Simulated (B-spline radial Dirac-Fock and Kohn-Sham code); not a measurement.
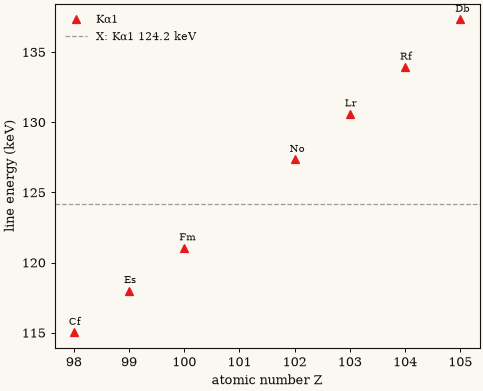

A Moseley plot: X-ray line energies of free neutral atoms against atomic number. The calculation used Dirac–Fock ΔSCF (average of configuration, Fermi nucleus, Breit and QED terms, no correlation) (a B-spline radial code).

> The dashed line marks the Kα1 energy of an element X that is left out of the plot. Which element is it?

Mendelevium, Z = 101: Kα1 = 124.2 keV falls between Fm (121.1 keV) and No (127.3 keV), and √E is nearly linear in Z.
